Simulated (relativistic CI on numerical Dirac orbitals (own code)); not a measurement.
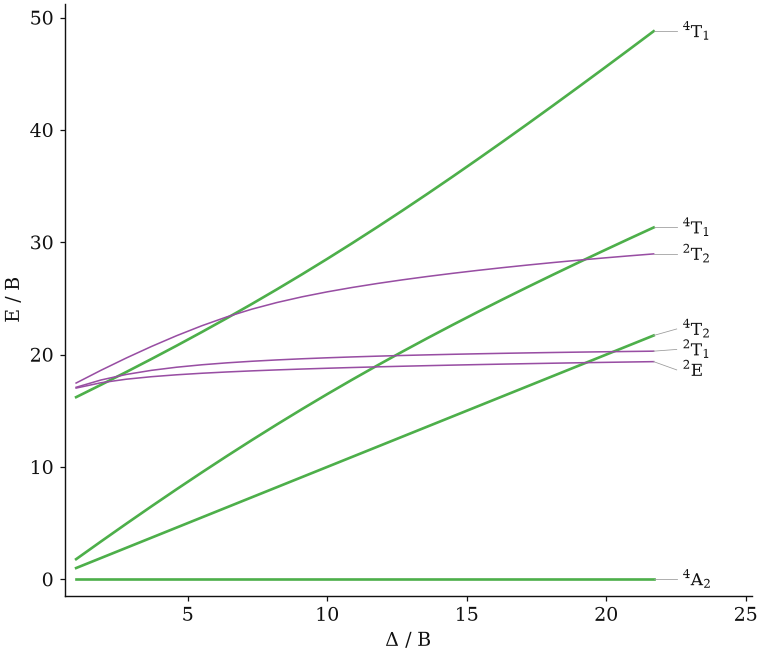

Energies of the terms of d⁷ in a tetrahedral field as Δ is swept, with B = 970 cm⁻¹, C = 3,920 cm⁻¹. Parametric ligand-field model of a d shell (Racah B and C, crystal field, no spin-orbit coupling), computed by exact diagonalisation. Parity subscripts are left off.

Describe the ground state along the sweep.

The ground term is ⁴A₂ over the whole range. At Δ/B = 13.6 the lowest spin-allowed transitions from ⁴A₂ go to ⁴T₂ at 13,200 cm⁻¹ (758 nm), ⁴T₁ at 20,800 cm⁻¹ (480 nm) and ⁴T₁ at 33,300 cm⁻¹ (300 nm).
